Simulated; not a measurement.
**ErFe: from a guess to a relaxed structure**

Where does this trial cell of ErFe go when cell and atoms are let free?

Program: an electronic-structure code. Level of theory: DFT PBE, scalar-relativistic, plane waves, PAW; 4f electrons in the core of a trivalent norm-conserving potential. These are calculated values, not measurements.

## 1. Starting point

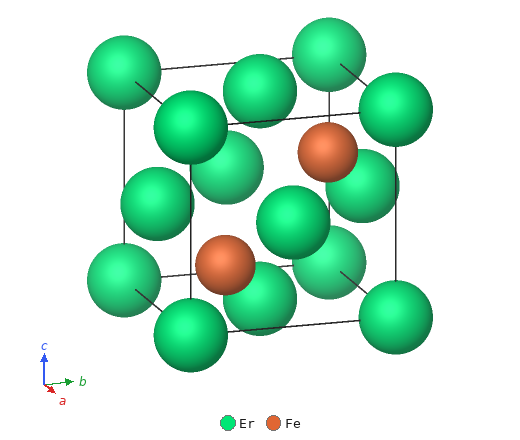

The starting structure, seen slightly off an axis (erbium green, iron orange). Atoms on the faces are drawn again on the opposite ones. The cell drawn here is the conventional one.

Structure file:

```cif
data_structure
_symmetry_space_group_name_H-M 'F-43m'
_symmetry_Int_Tables_number 216
_cell_length_a 5.3177
_cell_length_b 5.3177
_cell_length_c 5.3177
_cell_angle_alpha 90.000
_cell_angle_beta 90.000
_cell_angle_gamma 90.000
_cell_volume 150.38
loop_
_atom_site_label
_atom_site_type_symbol
_atom_site_symmetry_multiplicity
_atom_site_Wyckoff_symbol
_atom_site_fract_x
_atom_site_fract_y
_atom_site_fract_z
_atom_site_occupancy
Er1 Er 4 a 0.00000 0.00000 0.00000 1
Fe1 Fe 4 d 0.25000 0.25000 0.75000 1
```

The cell is invented: species swapped into a database cell of GaP (F-43m, No. 216), with Er on the Ga sites and Fe on the P sites. Lengths come from tabulated atomic sizes and are only a guess.

## 2. The guess as it stands, on a coarse mesh

input.yaml

```yaml
crystal:
  lattice:
    - [0.0, 2.65886874, 2.65886874]
    - [2.65886874, 0.0, 2.65886874]
    - [2.65886874, 2.65886874, 0.0]
  atoms:
    - { symbol: Er, position: [0.0, 0.0, 0.0] }
    - { symbol: Fe, position: [0.25, 0.25, 0.25], spin: 4.0 }
basis:
  ecutwfc: 770
kpoints:
  mp_grid: { grid: [6, 6, 6] }
hamiltonian:
  xc: pbe
  pseudopotentials:
    kind: paw
    paw: { Er: "pseudopotentials/pbe/nc/lanthanide_3plus/Er.nc.paw" }
scf:
  occupations: { method: gaussian, width: 0.1 }
  lower_state_search: "off"
output:
  forces: true
  stress: true
  eigenvalues: true
  populations: true
magnetization:
  spin_polarized: true
```

Launch:

```sh
> dft run input.yaml --threads 1 --pin off --max-ram 2560MiB --backend cpu --events-out ev --progress --plain --runs-dir out
```

Standard output, cut to the lines that bear on the results:

```text
Warning: RAYON_NUM_THREADS=1 ignored (pool sized by the plan → 1); use --threads N
Er: read from a norm-conserving record beside PAW files; such a site has no one-centre terms, and under a hybrid no exact exchange with its core (scaled_semilocal), whatever hamiltonian.pseudopotentials.frozen_core_exchange says
[...]
Pseudopotentials: kind: paw
Pseudopotential: Er, nc, valence charge 11, recommended cutoff 761.918815 eV (normal), <dir>
Pseudopotential: Fe, paw, valence charge 16, recommended cutoff 420 eV (normal), Fe.paw
Functional definition: PBE
[...]
Crystal: 2 atoms, lattice volume = 37.594 Å³
Basis set: ecut = 770 eV, 1837 PW (Γ), exchange–correlation on 72×72×72 points (8 copies of the dense FFT grid, shifted against one another)
Bands: 20, of which v1, the nominal top of the filled ones, is band 14 counted from 1 (13 counted from 0)
Symmetry: 24 space group operations
Space group: F-43m (ITA 216), of the structure as read, at distance tolerance 3.3e-5 Å
Magnetic group: BNS 216.74 (UNI 1576), of the structure as read, at distance tolerance 3.3e-5 Å
k-points: 16 of 216 (time reversal used)
[...]
Starting moments: Σ|m| = 4 μB on 1 of 2 sites
[...]
SCF iter   1: F=—  HF=-5705.932012 eV  |F-HF|=—  |Δ(HF+E_count)|=         —  Δρ=2.68e-1 (↑6.49e-2 ↓2.68e-1)  dr2=1.96e1  dr2_m=9.02e0  M=0.868 μB ∫|m|=1.471 μB  β_m=0.30  ethr=3.10e-3  ⟨swp⟩=5.3  Hψ=2712  notcnv=0
[...]
spin=Collinear: Kerker preconditioning applied to the charge; magnetization (m = ρ↑ − ρ↓) channel mixes plain (no charge-response kernel on spin).
[...]
spin-set hold released at iteration 6 (the charge has settled, or the pull on large starting moments outlasts its swing): the magnetisation degrees of freedom join the quasi-Newton model from the next iteration; the mixer history was flushed
[...]
SCF iter  16: F=-5705.089399 eV  HF=-5705.089399 eV  |F-HF|=5.93e-9  |Δ(HF+E_count)|=   1.57e-8  Δρ=3.22e-6 (↑1.25e-6 ↓3.22e-6)  dr2=6.78e-9  dr2_m=3.86e-10  M=0.879 μB ∫|m|=1.192 μB  ethr=3.70e-10  ⟨swp⟩=3.1  Hψ=1944  notcnv=0
[...]
SCF converged after 16 iterations
Magnetization: 0.8795 μB (13.9397 up, 13.0603 down)
Absolute magnetization: 1.1920 μB (∫|ρ↑−ρ↓|, with the PAW one-centre terms)
Spin contamination: 0.0396 ħ² per cell (⟨S²⟩ above its minimum at these occupations)
Per-site moments (μB) at R_I (Å): [(-0.03651173108893203, 0.9498422480944326), (0.9720313055152932, 0.9498422480944326)]
Free energy (F): -5705.089399 eV
[...]
E sigma→0 (E₀):  -5705.080116 eV
Entropy (-TS):   -0.018565 eV (-9.282 meV/atom)
Fermi energy:    13.355162 eV
[...]
--- Forces (eV/Å), atoms counted from 1 ---
  atom   1  Er    -0.00000000     0.00000000     0.00000000
  atom   2  Fe     0.00000000     0.00000000     0.00000000
[...]
--- Stress (GPa, compression-positive) ---
       19.809313       0.000000       0.000000
        0.000000      19.809313       0.000000
        0.000000       0.000000      19.809313
  P = ⅓ Tr σ = 19.8093 GPa (198.093 kbar)
--- Band table (eV; the first three rows and the last of 32) ---
[... band rows left out ...]
[...]
--- Löwdin populations: 2 sites ---
  site symbol       q [e]    m [muB]
     0     Er     11.0127    -0.1882
     1     Fe     15.9234     1.0692
  spilling = 0.002363 (of n_electrons = 27.000000)
```

It took 9.8 s on 1 thread of Intel Xeon at 2.70GHz, shared host; peak memory 0.39 GiB.

Per atom:

| atom | moment in the atom's sphere (μB) | Löwdin electrons |
| --- | --- | --- |
| Er1 | -0.04 | 11.01 |
| Fe2 | 0.97 | 15.92 |

The probe gives pressure 19.8 GPa, largest force 0.00 eV/Å, gap on this mesh none (metal). A guess like this is first relaxed loosely on the coarse mesh.

## 3. Rough relaxation on the coarse mesh

input.yaml, as its differences from that of step 2:

```diff
@@ -27 +27,6 @@
   spin_polarized: true
+relax:
+  adjacent_minimum: "off"
+  f_tol: 0.04
+  max_steps: 70
+  cell: { stress_tol: 0.4 }
```

Launch:

```sh
> dft run input.yaml --threads 1 --pin off --max-ram 2560MiB --backend cpu --events-out ev --progress --plain --runs-dir out
```

Standard output:

```text
Warning: RAYON_NUM_THREADS=1 ignored (pool sized by the plan → 1); use --threads N
Er: read from a norm-conserving record beside PAW files; such a site has no one-centre terms, and under a hybrid no exact exchange with its core (scaled_semilocal), whatever hamiltonian.pseudopotentials.frozen_core_exchange says
Engine: dft, x86_64-unknown-linux-gnu
Pseudopotentials: kind: paw
Pseudopotential: Er, nc, valence charge 11, recommended cutoff 761.918815 eV (normal), <dir>
Pseudopotential: Fe, paw, valence charge 16, recommended cutoff 420 eV (normal), Fe.paw
Functional definition: PBE
  parameter kappa = 0.804
  parameter beta = 0.06672455060314922
  exchange = pbe_x(kappa = kappa, mu = beta*pi^2/3)
  correlation = pbe_c(beta = beta)
Crystal: 2 atoms, lattice volume = 37.594 Å³
Basis set: ecut = 770 eV, 1837 PW (Γ), exchange–correlation on 72×72×72 points (8 copies of the dense FFT grid, shifted against one another)
Bands: 20, of which v1, the nominal top of the filled ones, is band 14 counted from 1 (13 counted from 0)
Symmetry: 24 space group operations
Space group: F-43m (ITA 216), of the structure as read, at distance tolerance 3.3e-5 Å
Magnetic group: BNS 216.74 (UNI 1576), of the structure as read, at distance tolerance 3.3e-5 Å
k-points: 16 of 216 (time reversal used)
Non-local potential: Er, projectors of the file, l = 0: 2, l = 1: 2, l = 2: 2, l = 3: 1
Non-local potential: Fe, projectors of the file, l = 0: 3, l = 1: 2, l = 2: 3, l = 3: 1
PAW form: soft (Blöchl's): semilocal exchange-correlation on the pseudo side does not see the compensation charge
PAW one-centre angular grid: Fe, 590 points (default); XC on 64 Gauss nodes
Initial density: superposition of atomic densities (chi_scale 0.1, normalization cell)
Starting moments: Σ|m| = 4 μB on 1 of 2 sites
Initial wavefunctions: pseudopotential atomic-orbital guess
Functional: x = pbe(κ = 0.804, μ = 0.2195149727645171), c = pbe(β = 0.06672455060314922)
SCF iter   1: F=—  HF=-5705.932012 eV  |F-HF|=—  |Δ(HF+E_count)|=         —  Δρ=2.68e-1 (↑6.49e-2 ↓2.68e-1)  dr2=1.96e1  dr2_m=9.02e0  M=0.868 μB ∫|m|=1.471 μB  β_m=0.30  ethr=3.10e-3  ⟨swp⟩=5.3  Hψ=2712  notcnv=0
preconditioner: auto → Kerker (q_TF=auto, 2.582 Å⁻¹)  [metal: Δε(μ)=0.064 eV  Ē_g=14.348 eV  σ=0.100 eV  W_gap=0.34  n_scr=14 (ndim 8)  ℏωp=25.0 eV  f_vac=0.000  D(μ)=3.94/eV (n_scr^D=58)]
spin=Collinear: Kerker preconditioning applied to the charge; magnetization (m = ρ↑ − ρ↓) channel mixes plain (no charge-response kernel on spin).
SCF iter   2: F=—  HF=-5704.940878 eV  |F-HF|=—  |Δ(HF+E_count)|=   9.91e-1  Δρ=1.51e-1 (↑1.51e-1 ↓2.65e-2)  dr2=6.90e0  dr2_m=1.71e0  M=2.769 μB ∫|m|=3.048 μB  β_m=0.30  ethr=3.10e-3  ⟨swp⟩=4.2  Hψ=1766  notcnv=0  defer=43
SCF iter   3: F=—  HF=-5704.150693 eV  |F-HF|=—  |Δ(HF+E_count)|=   7.90e-1  Δρ=1.21e-1 (↑1.06e-1 ↓1.21e-1)  dr2=7.65e-1  dr2_m=4.38e0  M=1.512 μB ∫|m|=2.347 μB  β_m=0.30  ethr=3.10e-3  ⟨swp⟩=2.4  Hψ=1469  notcnv=0  defer=42
SCF iter   4: F=—  HF=-5704.755960 eV  |F-HF|=—  |Δ(HF+E_count)|=   6.05e-1  Δρ=7.86e-2 (↑7.86e-2 ↓2.95e-2)  dr2=2.60e0  dr2_m=8.27e-1  M=2.244 μB ∫|m|=2.708 μB  β_m=0.30  ethr=2.83e-3  ⟨swp⟩=3.0  Hψ=1480  notcnv=0  defer=42
SCF iter   5: F=—  HF=-5704.393358 eV  |F-HF|=—  |Δ(HF+E_count)|=   3.63e-1  Δρ=8.69e-2 (↑7.78e-2 ↓8.69e-2)  dr2=5.89e-2  dr2_m=2.33e0  M=1.409 μB ∫|m|=2.274 μB  β_m=0.30  ethr=2.83e-3  ⟨swp⟩=3.3  Hψ=1384  notcnv=0  defer=37
SCF iter   6: F=—  HF=-5704.669973 eV  |F-HF|=—  |Δ(HF+E_count)|=   2.77e-1  Δρ=7.67e-2 (↑7.67e-2 ↓3.59e-2)  dr2=6.79e-1  dr2_m=1.08e0  M=1.516 μB ∫|m|=2.300 μB  β_m=0.30  ethr=2.18e-4  ⟨swp⟩=2.8  Hψ=1215  notcnv=0  defer=37
Mixer restart at iter 6: flushing history
spin-set hold released at iteration 6 (the charge has settled, or the pull on large starting moments outlasts its swing): the magnetisation degrees of freedom join the quasi-Newton model from the next iteration; the mixer history was flushed
SCF iter   7: F=—  HF=-5704.809111 eV  |F-HF|=—  |Δ(HF+E_count)|=   1.39e-1  Δρ=8.91e-2 (↑4.37e-2 ↓8.91e-2)  dr2=7.21e-1  dr2_m=1.50e0  M=0.986 μB ∫|m|=1.881 μB  β_m=0.65  ethr=2.18e-4  ⟨swp⟩=2.4  Hψ=1400  notcnv=0  defer=37
SCF iter   8: F=—  HF=-5705.049131 eV  |F-HF|=—  |Δ(HF+E_count)|=   2.40e-1  Δρ=5.73e-2 (↑5.73e-2 ↓7.25e-3)  dr2=9.41e-1  dr2_m=3.16e-1  M=1.076 μB ∫|m|=1.876 μB  β_m=0.38  ethr=2.18e-4  ⟨swp⟩=3.0  Hψ=1458  notcnv=0  defer=35
SCF iter   9: F=—  HF=-5705.073024 eV  |F-HF|=—  |Δ(HF+E_count)|=   2.39e-2  Δρ=1.34e-2 (↑1.34e-2 ↓4.75e-3)  dr2=2.15e-2  dr2_m=2.81e-2  M=0.888 μB ∫|m|=1.455 μB  β_m=0.68  ethr=2.18e-4  ⟨swp⟩=2.1  Hψ=1284  notcnv=0  defer=36
SCF iter  10: F=—  HF=-5705.084932 eV  |F-HF|=—  |Δ(HF+E_count)|=   1.19e-2  Δρ=3.63e-3 (↑3.63e-3 ↓1.82e-3)  dr2=3.08e-3  dr2_m=1.91e-3  M=0.877 μB ∫|m|=1.294 μB  β_m=0.84  ethr=7.95e-5  ⟨swp⟩=2.0  Hψ=891  notcnv=0  defer=36
SCF iter  11: F=—  HF=-5705.089260 eV  |F-HF|=—  |Δ(HF+E_count)|=   4.33e-3  Δρ=1.66e-3 (↑6.16e-4 ↓1.66e-3)  dr2=5.30e-4  dr2_m=3.97e-4  M=0.876 μB ∫|m|=1.190 μB  β_m=0.84  ethr=1.14e-5  ⟨swp⟩=2.3  Hψ=935  notcnv=0  defer=36
SCF iter  12: F=—  HF=-5705.089411 eV  |F-HF|=—  |Δ(HF+E_count)|=   1.51e-4  Δρ=5.40e-4 (↑4.23e-4 ↓5.40e-4)  dr2=3.03e-4  dr2_m=2.88e-6  M=0.879 μB ∫|m|=1.191 μB  β_m=0.92  ethr=1.96e-6  ⟨swp⟩=2.0  Hψ=819  notcnv=0  defer=36
SCF iter  13: F=—  HF=-5705.089389 eV  |F-HF|=—  |Δ(HF+E_count)|=   2.20e-5  Δρ=3.06e-4 (↑1.82e-4 ↓3.06e-4)  dr2=8.12e-6  dr2_m=2.01e-5  M=0.880 μB ∫|m|=1.194 μB  β_m=0.85  ethr=1.12e-6  ⟨swp⟩=1.1  Hψ=607  notcnv=0  defer=36
SCF iter  14: F=—  HF=-5705.089398 eV  |F-HF|=—  |Δ(HF+E_count)|=   9.74e-6  Δρ=4.81e-5 (↑4.81e-5 ↓2.77e-5)  dr2=3.04e-7  dr2_m=4.37e-7  M=0.880 μB ∫|m|=1.193 μB  β_m=0.92  ethr=3.01e-8  ⟨swp⟩=2.0  Hψ=726  notcnv=0  defer=36
SCF iter  15: F=—  HF=-5705.089399 eV  |F-HF|=—  |Δ(HF+E_count)|=   3.18e-7  Δρ=1.70e-5 (↑1.40e-5 ↓1.70e-5)  dr2=3.17e-7  dr2_m=3.20e-9  M=0.880 μB ∫|m|=1.192 μB  β_m=0.96  ethr=3.70e-10  ⟨swp⟩=11.0  Hψ=3204  notcnv=0
iter 16 did not close the SCF: its close was put off until two iterations running show no level that it waits for move by more than its bar (scf_convergence_deferred on its scf_iter line)
SCF iter  16: F=-5705.089399 eV  HF=-5705.089399 eV  |F-HF|=5.98e-9  |Δ(HF+E_count)|=   1.56e-8  Δρ=3.23e-6 (↑1.25e-6 ↓3.23e-6)  dr2=6.83e-9  dr2_m=3.86e-10  M=0.879 μB ∫|m|=1.192 μB  β_m=0.98  ethr=3.70e-10  ⟨swp⟩=3.1  Hψ=1943  notcnv=0
SCF iter  17: F=-5705.089399 eV  HF=-5705.089399 eV  |F-HF|=3.00e-11  |Δ(HF+E_count)|=  3.90e-10  Δρ=2.38e-7 (↑1.19e-7 ↓2.38e-7)  dr2=5.56e-11  dr2_m=3.03e-12  M=0.879 μB ∫|m|=1.192 μB  ethr=2.53e-11  ⟨swp⟩=1.9  Hψ=1542  notcnv=0
SCF 1 converged in 17 iterations: F = -5705.089399 eV  dr2 = 5.56e-11
relax step   1: F+E_penalty+E_count = -5705.08939878 eV  Δ(F+E_penalty+E_count) = +0.000e0 eV  max|allowed force component| = 7.864e-16 eV/Å  Δτ_max = 0.0000 Å  P = +19.809 GPa  Ω = 37.594 Å³  (17 SCF iters, dr2 threshold 1.00e-7 eV, accepted)
[... from here on, the SCF cycles and remarks between the steps are left out ...]
relax step   2: F+E_penalty+E_count = -5705.55700639 eV  Δ(F+E_penalty+E_count) = -4.676e-1 eV  max|allowed force component| = 5.644e-16 eV/Å  Δτ_max = 0.0000 Å  P = +9.999 GPa  Ω = 42.870 Å³  energy of the carried Pulay correction = -3.306e-4 eV  (11 SCF iters, dr2 threshold 2.00e-7 eV, accepted)
relax step   3: F+E_penalty+E_count = -5705.80890431 eV  Δ(F+E_penalty+E_count) = -2.519e-1 eV  max|allowed force component| = 5.089e-16 eV/Å  Δτ_max = 0.0000 Å  P = +3.609 GPa  Ω = 49.190 Å³  energy of the carried Pulay correction = -6.741e-4 eV  (15 SCF iters, dr2 threshold 2.00e-7 eV, accepted)
relax step   4: F+E_penalty+E_count = -5705.86677394 eV  Δ(F+E_penalty+E_count) = -5.787e-2 eV  max|allowed force component| = 3.932e-16 eV/Å  Δτ_max = 0.0000 Å  P = +0.606 GPa  Ω = 53.645 Å³  energy of the carried Pulay correction = -8.882e-4 eV  (12 SCF iters, dr2 threshold 2.00e-7 eV, accepted)
relax step   5: F+E_penalty+E_count = -5705.86854162 eV  Δ(F+E_penalty+E_count) = -1.768e-3 eV  max|allowed force component| = 4.348e-16 eV/Å  Δτ_max = 0.0000 Å  P = -0.020 GPa  Ω = 54.643 Å³  energy of the carried Pulay correction = -9.335e-4 eV  (9 SCF iters, dr2 threshold 2.00e-7 eV, accepted)
relax step   6: F+E_penalty+E_count = -5705.89084638 eV  Δ(F+E_penalty+E_count) = -2.230e-2 eV  max|allowed force component| = 3.932e-16 eV/Å  Δτ_max = 0.0000 Å  P = +0.585 GPa  Ω = 54.643 Å³  stress off target by 5.85e-1 GPa  SCF on the basis re-selected at this cell (its energy is not comparable with the rows above)  (12 SCF iters)
relax step   7: F+E_penalty+E_count = -5705.89278822 eV  Δ(F+E_penalty+E_count) = -1.942e-3 eV  max|allowed force component| = 4.163e-16 eV/Å  Δτ_max = 0.0000 Å  P = +0.086 GPa  Ω = 55.598 Å³  energy of the carried Pulay correction = -3.650e-5 eV  (9 SCF iters, dr2 threshold 2.00e-7 eV, accepted)
relax step   8: F+E_penalty+E_count = -5705.89282785 eV  Δ(F+E_penalty+E_count) = -3.963e-5 eV  max|allowed force component| = 3.932e-16 eV/Å  Δτ_max = 0.0000 Å  P = +0.086 GPa  Ω = 55.598 Å³  stress off target by 8.59e-2 GPa  SCF on the basis re-selected at this cell (its energy is not comparable with the rows above)  (7 SCF iters)
basis re-selected at this cell: Δ(F+E_penalty+E_count) = -3.963e-5 eV, ΔP = +0.000 GPa vs the last step (what re-selecting the basis moved, of the pressure what is left beyond the Pulay correction that the steps carried, after the strain that the cell walked since its last selection, with what the two solves' SCF thresholds leave and, on support functions, any second-order correction that the steps lacked; it is no measure of the basis error at this ecutwfc). This SCF's stress stands 8.59e-2 GPa from its target on what of the cell is left free (relax.cell.stress_tol is 4.00e-1 GPa) and its largest allowed force component is 3.93e-16 eV/Å (relax.f_tol is 4.00e-2 eV/Å): within both
SCF converged after 7 iterations
Magnetization: 1.6276 μB (14.3138 up, 12.6862 down)
Absolute magnetization: 2.5308 μB (∫|ρ↑−ρ↓|, with the PAW one-centre terms)
Spin contamination: 0.2697 ħ² per cell (⟨S²⟩ above its minimum at these occupations)
Per-site moments (μB) at R_I (Å): [(-0.13346132139164418, 1.082173242812861), (2.030949159479904, 1.082173242812861)]
Free energy (F): -5705.892828 eV
Harris-Foulkes:  -5705.892828 eV  (|F-HF|=4.46e-11)
Internal energy: -5705.856060 eV  (E = F + TS)
E sigma→0 (E₀):  -5705.874444 eV
Entropy (-TS):   -0.036768 eV (-18.384 meV/atom)
Fermi energy:    8.317769 eV
--- Per-component energies (eV) ---
  E_band       = -526.300595
  E_kinetic    = 658.353561
  E_local      = -4048.527100  (includes V_loc(G=0)·N_el)
  E_nonlocal   = 220.058091
  E_hartree    = 1655.641506
  E_xc         = -428.655332
  E_vxc        = -355.625891  (∫ρ·V_xc dr)
  E_paw        = -1373.194049  (= ΣΔE_a)
  E_vpaw       = -311.840086  (= ΣTr[D̂ρ^β])
  E_aug_tail   = -0.000123  (compensation charges beyond the density's cutoff)
  E_ewald      = -2389.532615
  E_smearing   = -0.036768  (= −TS)
  E_closure    = 0.000000  (closes the sum)
  Σ components = -5705.892828   (vs F -5705.892828, Δ=0.00e0)
--- Forces (eV/Å), atoms counted from 1 ---
  atom   1  Er    -0.00000000     0.00000000     0.00000000
  atom   2  Fe     0.00000000     0.00000000     0.00000000
  max |Σ_I F_I| component: 5.09e-16 eV/Å
--- Stress (GPa, compression-positive) ---
        0.085885       0.000000       0.000000
        0.000000       0.085885       0.000000
        0.000000       0.000000       0.085885
  P = ⅓ Tr σ = 0.0859 GPa (0.859 kbar)
--- Band table (eV; the first three rows and the last of 32) ---
  k-point 0 ↑: bands = ["-79.0214", "-45.1313", "-45.1313", "-45.1313", "-42.2143", "-16.0434", "-16.0434", "-16.0434", "3.4256", "6.4601", "6.4601", "6.6244", "6.6244", "6.6244", "9.8082", "9.8082", "9.8082", "12.6144", "12.6144", "16.7201"]
  k-point 1 ↑: bands = ["-79.0214", "-45.1324", "-45.1313", "-45.1313", "-42.2123", "-16.0619", "-16.0453", "-16.0453", "3.8415", "6.3854", "6.3854", "6.5921", "6.7116", "6.7116", "9.3090", "9.9682", "9.9682", "12.4554", "12.4554", "16.5550"]
  k-point 2 ↑: bands = ["-79.0214", "-45.1348", "-45.1314", "-45.1314", "-42.2084", "-16.0985", "-16.0493", "-16.0493", "4.8975", "6.4006", "6.4006", "6.5374", "6.7029", "6.7029", "8.4118", "10.2086", "10.2086", "12.5528", "12.5528", "14.2963"]
  k-point 15 ↓: bands = ["-76.8174", "-43.0024", "-42.9737", "-42.9736", "-42.2640", "-16.2437", "-16.2149", "-16.2022", "6.8934", "7.0172", "7.5274", "8.0256", "8.3652", "8.5978", "8.6334", "10.0457", "10.8180", "12.3743", "12.8223", "13.3178"]
--- Relaxed structure (6 steps of the walk, 6 accepted, 2 SCFs on fresh bases) ---
  F+E_penalty+E_count = -5705.89282785 eV   max|allowed force component| = 3.932e-16 eV/Å   (the final SCF, on the basis selected at the relaxed cell)
  cell:  # Å, volume = 55.5977 Å³
    - [-1.3451782166844356e-32, 3.02929945720153, 3.02929945720153]
    - [3.02929945720153, -2.6903564333688713e-32, 3.02929945720153]
    - [3.02929945720153, 3.02929945720153, -3.6686678636848245e-32]
  atoms:
    - { symbol: Er, position: [6.748451717555543e-33, -5.4687810877507354e-33, -9.01805623079426e-33] }
    - { symbol: Fe, position: [0.24999999999999997, 0.24999999999999997, 0.24999999999999997] }
--- Löwdin populations: 2 sites ---
  site symbol       q [e]    m [muB]
     0     Er     10.9157    -0.5242
     1     Fe     15.9784     2.1618
  spilling = 0.003923 (of n_electrons = 27.000000)
```

Run time: 90 s. Hardware: 1 thread of Intel Xeon at 2.70GHz, shared host; peak memory 0.42 GiB.

The steps of the relaxation:

```
step  E - E(step 1) (eV/cell)  largest force component (eV/Å)  pressure (GPa)  volume (Å³)
   1                   0.0000                          0.0000           19.81        37.59
   2                  -0.4676                          0.0000           10.00        42.87
   3                  -0.7195                          0.0000            3.61        49.19
   4                  -0.7774                          0.0000            0.61        53.64
   5                  -0.7791                          0.0000           -0.02        54.64
   6                  -0.8014                          0.0000            0.58        54.64
   7                  -0.8034                          0.0000            0.09        55.60
   8                  -0.8034                          0.0000            0.09        55.60
```

Step 1 is the start. Steps 6, 8 each repeat the geometry before them on a plane-wave basis chosen anew, so the energy can jump there without any move.

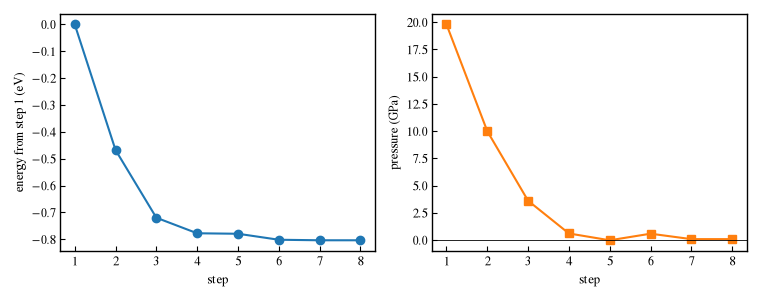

Energy and pressure along the relaxation.

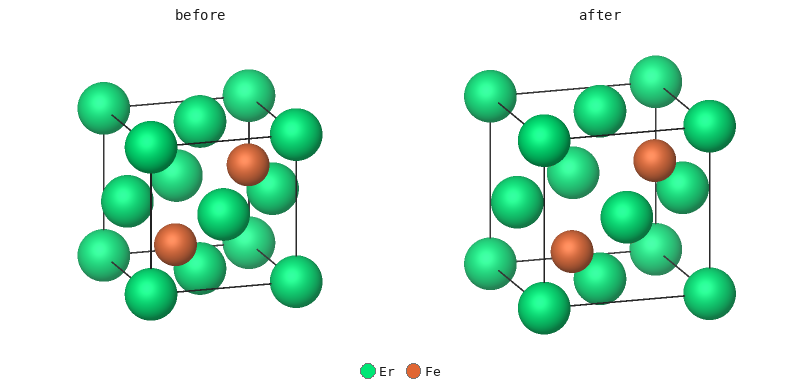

Before and after, at one scale.

Lengths and angles in the start's conventional setting:

|  | before | after | change |
| --- | --- | --- | --- |
| a (Å) | 5.318 | 6.059 | +13.9 % |
| b (Å) | 5.318 | 6.059 | +13.9 % |
| c (Å) | 5.318 | 6.059 | +13.9 % |
| volume (Å³/atom) | 18.80 | 27.80 | +47.9 % |
| shortest distance (Å) | 2.303 | 2.623 | +13.9 % |
| space group (0.01 Å) | F-43m | F-43m | same |

The run keeps the 24 symmetry operations of the start, so it could not have lowered the symmetry.

Site by site:

| atom | moment in the atom's sphere (μB) | Löwdin electrons |
| --- | --- | --- |
| Er1 | -0.13 | 10.92 |
| Fe2 | 2.03 | 15.98 |

(Part 1 of 2 ends here.)
